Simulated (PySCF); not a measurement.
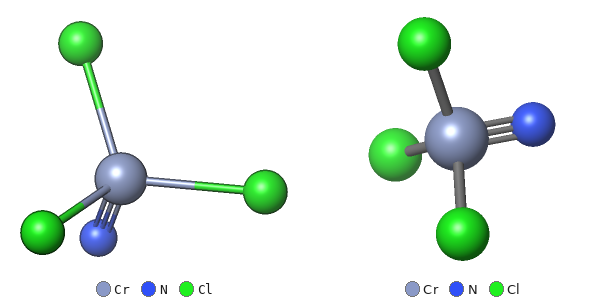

The same structure drawn twice, from different directions.

Charge 0, singlet. The computed structure is the end point of a PBE0-D3(BJ)/def2-SVP optimisation. No frequency run is at hand to confirm it as a minimum.

What does the picture show?

The molecule is CrNCl3. As SMILES it reads `[N]#[Cr]([Cl])([Cl])[Cl]`. The point group is C3v. Coordination: 1 Cr tetrahedral.

The PBE0-D3(BJ)/def2-SVP geometry optimisation behind this (5 atoms in its input) took 41 s (wall time) on one thread (processor not recorded).
